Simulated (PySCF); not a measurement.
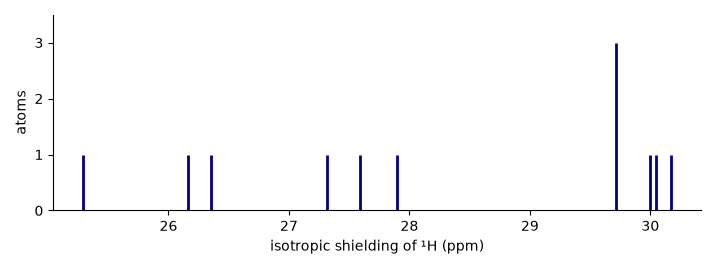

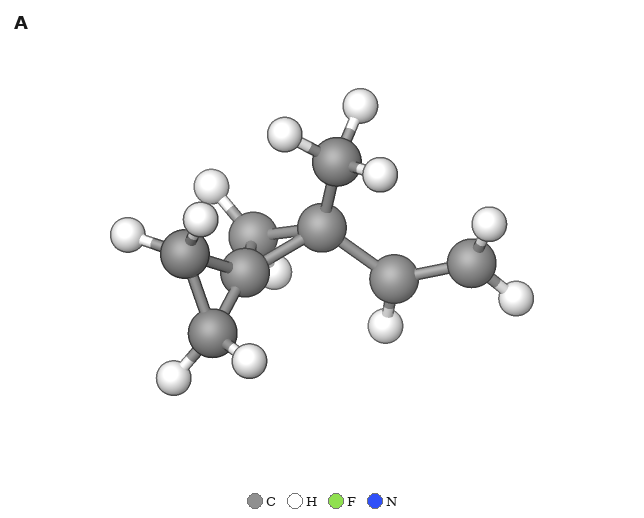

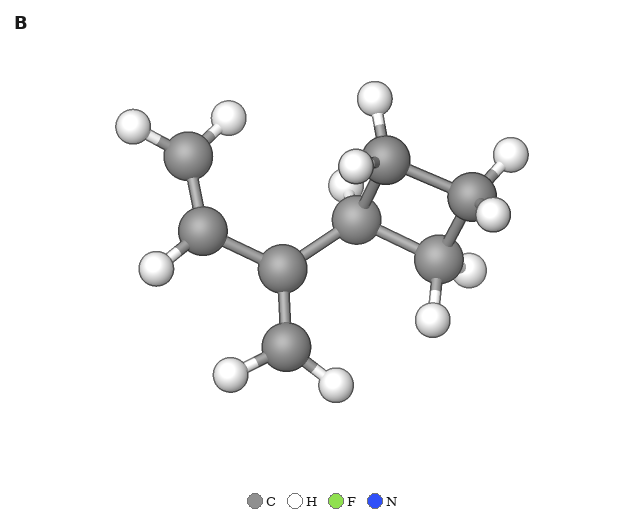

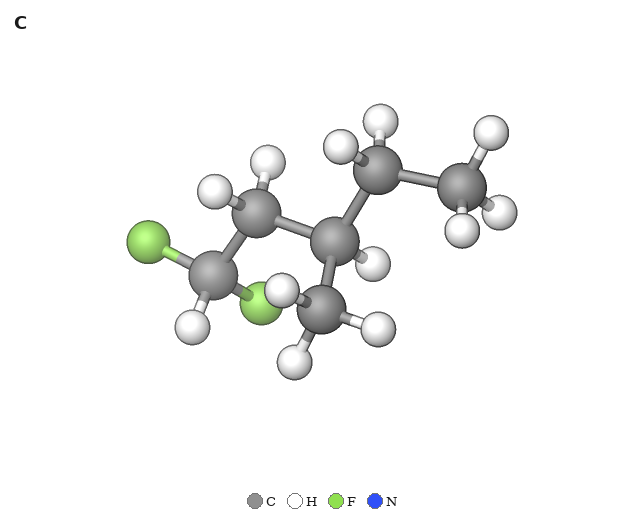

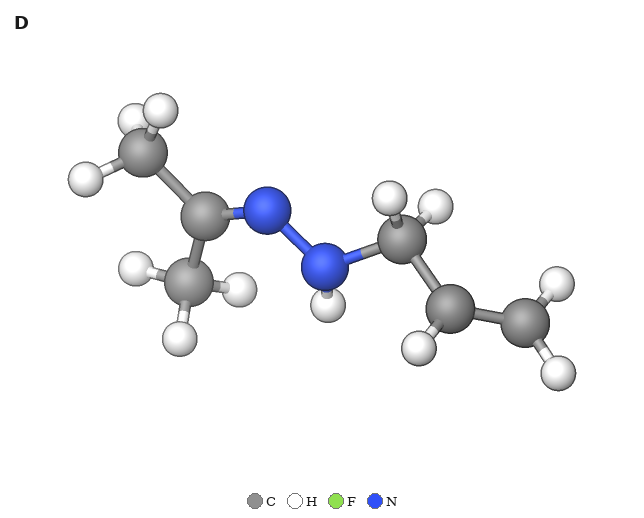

The sticks are computed shieldings of one of the molecules, for one fixed geometry (GFN2-xTB) with near-equal lines merged to their mean. Low shielding means a high chemical shift. Method: GIAO PBE0/pcSseg-1 NMR shielding, non-relativistic, gas phase (PySCF 2.14.0).

Question: Match the spectrum to a structure.

Answer: D, `C=CCNN=C(C)C`. Its 12 H atoms give lines at 25.29, 26.16, 26.36, 27.31, 27.59, 27.90, 29.71 (3 atoms), 29.99, 30.05, 30.17 ppm.

Cost: 4 timed runs behind this (PBE0/pcSseg-1 NMR shielding; inputs of 20 atoms) took 48 s to 1.7 min of wall time each, on one thread (processor not recorded).
